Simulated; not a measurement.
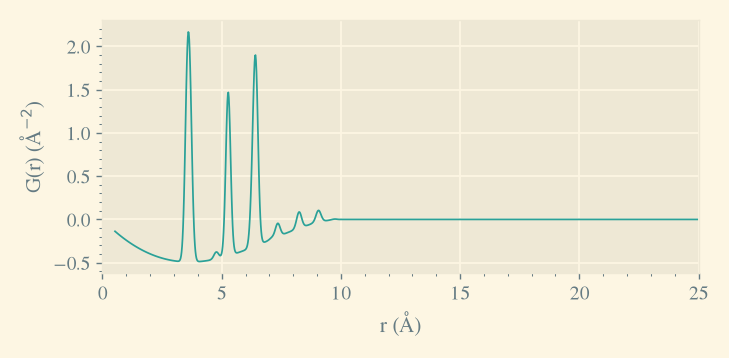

Computed X-ray G(r), with each pair weighted by the product of the atomic numbers (X-ray weights at Q = 0) and a uniform peak width σ = 0.10 Å, for spherical particles of RaS with the bulk structure: the bulk G(r) is multiplied by the envelope of a sphere of diameter D, 1 − 3r/2D + r³/2D³, with no surface relaxation. The number density is 0.0225 atoms per Å³. It is based on the input geometry of an electronic-structure calculation (not necessarily at equilibrium); the starting structure was generated, so it need not be a known form of this composition.

How large are the particles?

About 10 Å (1.0 nm): the signal vanishes at r = D, fading from view somewhat earlier.

Roughly how many atoms does one particle hold?

About 12 (number density 0.0225 Å⁻³ times πD³/6).

Timing: the PBE single point behind this (4 atoms in its input) needed 4.6 s of wall time on 2 threads of Arm Neoverse V1. The host was shared, and the program was a development build.
